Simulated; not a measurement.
# Frequency calculation, with input and output: C$_{4}$H$_{7}$NO

The run: frequency calculation of C$_{4}$H$_{7}$NO, SMILES CC1=NCCO1. Method and program: HF/STO-3G, RHF.

The geometry was optimised with HF/STO-3G. Figures and captions count atoms from 1; the log counts them from 0 in places.

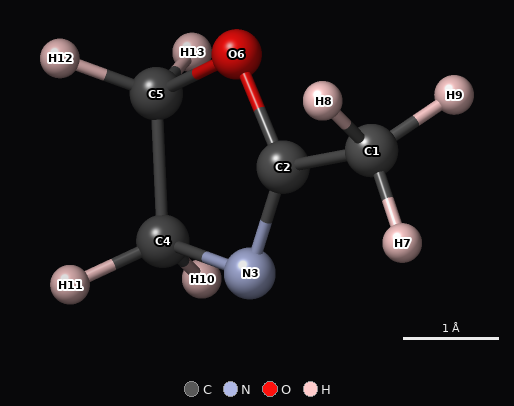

Figure 1. The structure (ball-and-stick view, seen at a tilt; atoms are numbered from 1 in the order of the input).

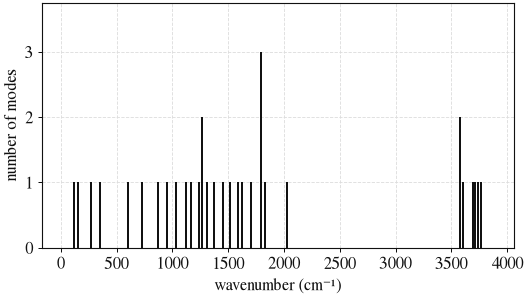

Figure 2. Harmonic vibrational wavenumbers from the force constants; neighbouring modes closer than 17 cm⁻¹ are counted in one stick. 33 modes from 122 to 3770 cm⁻¹, none imaginary.

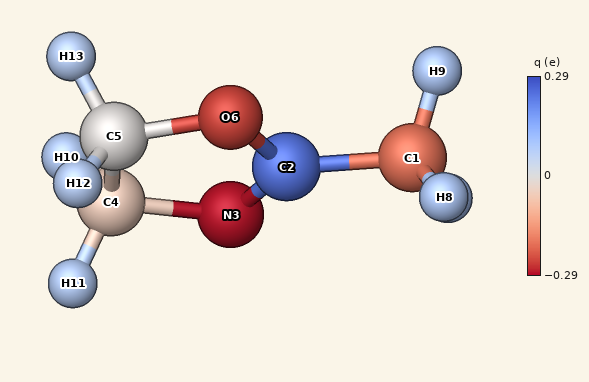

Figure 3. Mulliken charges, as the colour of each atom (ball-and-stick view, seen at a tilt; atoms are numbered from 1 in the order of the input). By element: C −0.19 to +0.23, N −0.28, O −0.24 and H +0.07 to +0.09 e.

These pictures come from the run below.

### Input file
```yaml
crystal:
  periodic: [false, false, false]
  atoms:
    - {symbol: C, position_ang: [-1.389588, -0.834318, 1.470520]}
    - {symbol: C, position_ang: [-0.382745, -0.343671, 0.441922]}
    - {symbol: "N", position_ang: [0.524111, -1.057701, -0.110280]}
    - {symbol: C, position_ang: [1.258696, -0.138591, -1.042407]}
    - {symbol: C, position_ang: [0.550969, 1.235935, -0.876163]}
    - {symbol: O, position_ang: [-0.491974, 1.007147, 0.098941]}
    - {symbol: H, position_ang: [-1.221872, -1.888025, 1.667140]}
    - {symbol: H, position_ang: [-2.401515, -0.692563, 1.099002]}
    - {symbol: H, position_ang: [-1.282063, -0.272513, 2.395143]}
    - {symbol: H, position_ang: [2.313108, -0.096797, -0.765365]}
    - {symbol: H, position_ang: [1.191868, -0.517115, -2.063453]}
    - {symbol: H, position_ang: [0.102081, 1.587889, -1.809682]}
    - {symbol: H, position_ang: [1.228914, 2.010342, -0.505337]}
basis:
  gaussian:
    orbitals: STO-3G
magnetization:
  spin_polarized: false
  initial_magnetization: 0
hamiltonian:
  xc: hf
phonons:
  temperatures: {t_min: 298.15, t_max: 298.15, t_step: 1}
```

Command:
```bash
dft run molecule.yaml --threads 1 --pin off --max-ram 3480MiB --events-out events.jsonl --progress --plain --runs-dir runs
```

### Log
```
Functional definition: HF
  name "HF"
  exchange = exact_x
  correlation = 0
577 factors; integrals over basis functions are off by at most 1.0e-5 eV
mean field evaluation 1: about -7650.5098 eV, gradient 3.3e1 eV
mean field evaluation 2: about -7650.7893 eV, gradient 3.3e1 eV
mean field evaluation 4: about -7654.3837 eV, gradient 2.8e0 eV
mean field evaluation 8: about -7654.4356 eV, gradient 2.9e-2 eV
mean field -7654.43250040 eV, -281.2952060289 hartree, gradient 8.9e-5 eV, S^2 0.000000; 0 other end points of the search recorded, 0 dependent functions left out
the calculation of the forces begins
reference -7654.43250040 eV, -281.2952060289 hartree; 23, 23 occupied and 14, 14 virtual orbitals, 577 factors
these checks for a lower state are left out or cut short: stability, starts, cluster_reference, orbital_swaps, neighbouring_geometries, increment
577 factors; integrals over basis functions are off by at most 1.0e-5 eV
mean field evaluation 16: about -7654.4323 eV, gradient 4.6e-4 eV
mean field -7654.43226459 eV, -281.2951973630 hartree, gradient 2.1e-6 eV, S^2 0.000000; 0 other end points of the search recorded, 0 dependent functions left out
[... from here on the field's lines of each further geometry are left out, up to the last ...]
the calculation of the forces begins
reference -7654.43246332 eV, -281.2952046663 hartree; 23, 23 occupied and 14, 14 virtual orbitals, 577 factors
these checks for a lower state are left out or cut short: stability, starts, cluster_reference, orbital_swaps, neighbouring_geometries, increment
577 factors; integrals over basis functions are off by at most 1.0e-5 eV
mean field -7654.43246347 eV, -281.2952046720 hartree, gradient 2.1e-6 eV, S^2 0.000000; 0 other end points of the search recorded, 0 dependent functions left out
the calculation of the forces begins
reference -7654.43246347 eV, -281.2952046720 hartree; 23, 23 occupied and 14, 14 virtual orbitals, 577 factors
Total energy: -7654.43250040 eV, -281.2952060289 hartree
Atom 0 at    -1.389588    -0.834318     1.470520 Å, force    -0.000187    -0.000226     0.000225 eV/Å
Atom 1 at    -0.382745    -0.343671     0.441922 Å, force     0.000185     0.000703    -0.000352 eV/Å
Atom 2 at     0.524111    -1.057701    -0.110280 Å, force    -0.000389     0.000106     0.000320 eV/Å
Atom 3 at     1.258696    -0.138591    -1.042407 Å, force     0.000063    -0.000529     0.000189 eV/Å
Atom 4 at     0.550969     1.235935    -0.876163 Å, force    -0.000283     0.000378     0.000087 eV/Å
Atom 5 at    -0.491974     1.007147     0.098941 Å, force     0.000032    -0.000436     0.000042 eV/Å
Atom 6 at    -1.221872    -1.888025     1.667140 Å, force     0.000085    -0.000048    -0.000070 eV/Å
Atom 7 at    -2.401515    -0.692563     1.099002 Å, force     0.000042    -0.000030     0.000029 eV/Å
Atom 8 at    -1.282063    -0.272513     2.395143 Å, force     0.000014    -0.000073    -0.000026 eV/Å
Atom 9 at     2.313108    -0.096797    -0.765365 Å, force     0.000155     0.000113    -0.000087 eV/Å
Atom 10 at     1.191868    -0.517115    -2.063453 Å, force     0.000038     0.000062    -0.000188 eV/Å
Atom 11 at     0.102081     1.587889    -1.809682 Å, force     0.000067    -0.000018    -0.000155 eV/Å
Atom 12 at     1.228914     2.010342    -0.505337 Å, force     0.000177    -0.000003    -0.000014 eV/Å
Dipole moment:     0.003460     0.214840    -0.072563 e Å
Vibrations: 122.02 158.24 268.95 356.20 600.21 726.17 869.36 950.30 1036.29 1120.39 1166.36 1238.36 1257.90 1273.30 1312.49 1377.98 1454.26 1512.69 1592.11 1620.88 1708.95 1793.51 1798.88 1802.79 1826.11 2025.06 3572.67 3580.30 3601.08 3694.77 3713.96 3743.06 3769.91 cm⁻¹, zero-point energy 3.511574 eV
```

### Results in brief

- outcome: converged
- total energy: −281.295206 hartree
- basis functions: 37
- largest force: 0.001 eV/Å
- zero-point energy: 0.129048 hartree
- dipole moment: 1.09 D
- wavenumbers, lowest and highest: 122 and 3770 cm⁻¹
- hardware: 1 thread of Arm Neoverse V2, 24 GiB of memory available, shared host
- wall time: 54 s
- peak memory: 0.086 GiB
